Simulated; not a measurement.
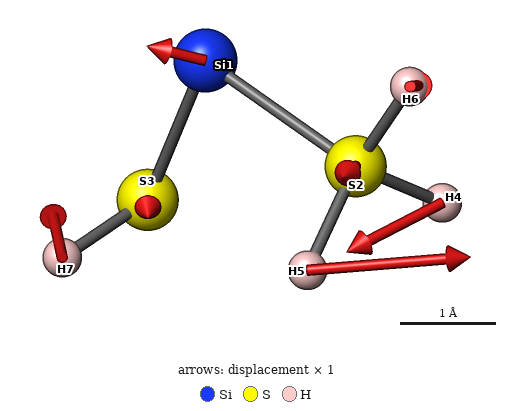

A relaxation of SiH4S2. The starting structure is drawn; red arrows show the displacements, at their true length. The two geometries are superimposed by the best rigid fit.

The picture is a ball-and-stick view, seen at a tilt.

Computed with RKS PBE-D4/def2-SVP. Settings: force threshold 0.03 eV/Å; at most 250 steps.

Q: What happened in the run?

A: H5 moves most after the best rigid fit: 1.79 Å. By element the largest moves are H 1.79 Å, Si 0.67 Å, S 0.65 Å. Among the contacts that change: Si1–S2 2.143 → 2.845 Å, S2–H5 1.360 → 1.652 Å, S2–S3 3.155 → 3.270 Å, Si1–S3 2.065 → 2.145 Å. Bonds break: Si1–S2 (2.14 → 2.84 Å). Bond angles that change, for instance: H4–S2–H5 109.8° → 85.1°, H5–S2–H6 110.2° → 86.2°, H4–S2–H6 110.6° → 98.7°. The energy falls by 49.8 kcal/mol in 24 accepted moves (26 points after the start). Largest force component: 4.7 eV/Å at the start, 0.03 eV/Å at the end. The line search rejected the trial steps at points 16, 24 of the run, counted from 0.

The run behind this (7 atoms in its input) took 58 s of wall time on 2 threads of Intel Xeon at 2.5 GHz. Command: `dft run in.yaml --threads 2 --pin off --events-out ev --progress --plain --max-ram 4352MiB`. The host was shared, and the program was a development build.
